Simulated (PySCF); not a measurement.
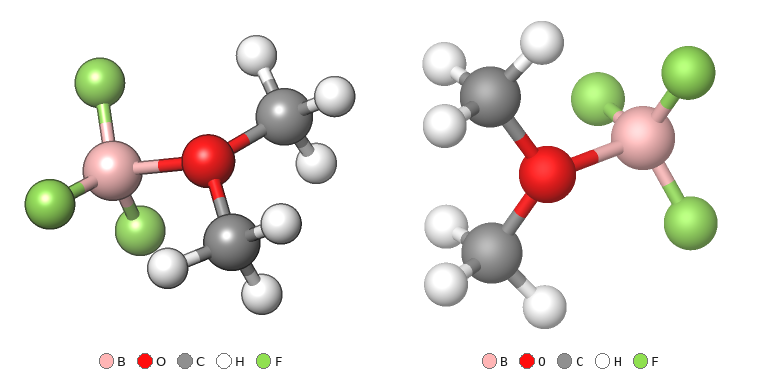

The same structure drawn twice, from different directions.

> Give the formula.

C2H6BF3O, 13 atoms: 2 carbon, 6 hydrogen, 1 boron, 3 fluorine and 1 oxygen.

> How many bonds of each kind are drawn?

6 C–H, 3 B–F, 2 C–O, 1 B–O. Sticks follow a distance rule.

The parts below concern this one geometry. Atoms keep their numbers from picture to picture. Computed geometry: PBE0-D3(BJ)/def2-SVP optimisation. No frequency run is at hand to confirm it as a minimum.

## Geometry

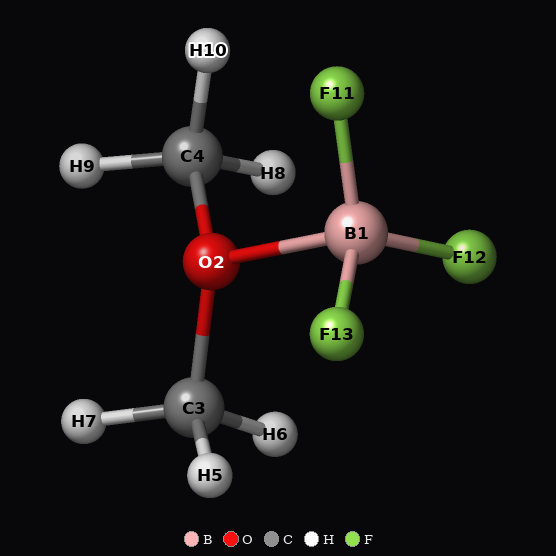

Numbered structure. No frequency run is at hand to confirm it as a minimum.

Give the bond lengths.

```json
{"bond": "B1–O2", "length (Å)": "1.693"}
{"bond": "B1–F11", "length (Å)": "1.352"}
{"bond": "B1–F12", "length (Å)": "1.358"}
{"bond": "B1–F13", "length (Å)": "1.353"}
{"bond": "O2–C3", "length (Å)": "1.424"}
{"bond": "O2–C4", "length (Å)": "1.423"}
{"bond": "C3–H5", "length (Å)": "1.095"}
{"bond": "C3–H6", "length (Å)": "1.101"}
{"bond": "C3–H7", "length (Å)": "1.099"}
{"bond": "C4–H8", "length (Å)": "1.101"}
{"bond": "C4–H9", "length (Å)": "1.099"}
{"bond": "C4–H10", "length (Å)": "1.095"}
```

## Core levels

No frequency run is at hand to confirm it as a minimum. Method: delta-SCF UKS SCAN, pcX-2 on the ionised atom (unc-x2c-TZVPall on a metal), pcseg-1 elsewhere, spin-free X2C (PySCF 2.14.0).

Give the core-electron binding energies (to vacuum) of B1 1s, O2 1s, C3 1s, F11 1s.

| atom | level | binding energy (eV) |
| --- | --- | --- |
| B1 | 1s | 200.1 |
| O2 | 1s | 540.9 |
| C3 | 1s | 293.4 |
| F11 | 1s | 692.4 |

## Spin–spin coupling

No frequency run is at hand to confirm it as a minimum. Level of theory: B3LYP/pcJ-1 indirect spin-spin coupling, non-relativistic, gas phase (PySCF 2.14.0). Isotopes: 11B, 13C, 19F, 1H, 17O.

Give the spin–spin coupling constants of these pairs, with the number of bonds between them: B1/F12, B1/F13, O2/F11, O2/F13, F11/F13, F11/F12, F12/F13, B1/H5, B1/H9, C3/F11, C3/F13, C3/F12, C4/F13, C4/F12.

```csv
pair,bonds apart,J (Hz)
"B1, F12",1,−59.3
"B1, F13",1,−50.2
"O2, F11",2,−24.7
"O2, F13",2,−24.9
"F11, F13",2,−34.2
"F11, F12",2,−43.6
"F12, F13",2,−43.8
"B1, H5",3,0.5
"B1, H9",3,2.2
"C3, F11",3,0.6
"C3, F13",3,6.7
"C3, F12",3,1.6
"C4, F13",3,0.6
"C4, F12",3,1.4
```

Density functionals are unreliable for couplings to fluorine, so those rows may be far off.

## Levels of theory compared

No frequency run is at hand to confirm it as a minimum. Program: PySCF 2.14.0.

Compare HOMO–LUMO gap (eV), dipole (D), HOMO energy (eV) at these levels: B3LYP/pcJ-1; B3LYP/pcSseg-1; CAM-B3LYP/def2-SVPD; PBE0/pcSseg-1.

```
              level  HOMO–LUMO gap (eV)  dipole (D)  HOMO energy (eV)
        B3LYP/pcJ-1                9.96        5.41             −9.33
     B3LYP/pcSseg-1                9.93        5.44             −9.33
CAM-B3LYP/def2-SVPD               12.03        5.41            −11.15
      PBE0/pcSseg-1               10.53        5.46             −9.59
```

Run times: 6 timed runs behind this (inputs of 13 atoms) took 38 s to 3.8 min of wall time each (median 97 s), on one thread of Intel Xeon at 2.5 GHz. For example: B3LYP/pcSseg-1 NMR shielding, 38 s; PBE0/pcSseg-1 NMR shielding, 57 s; TDDFT CAM-B3LYP/def2-SVPD, 1.8 min; B3LYP/pcJ-1 indirect spin-spin coupling, 1.9 min; PBE0-D3(BJ)/def2-SVP geometry optimisation, 3.8 min. The times give a sense of scale, and aren't a controlled comparison. The hosts were shared, so the times are rough.
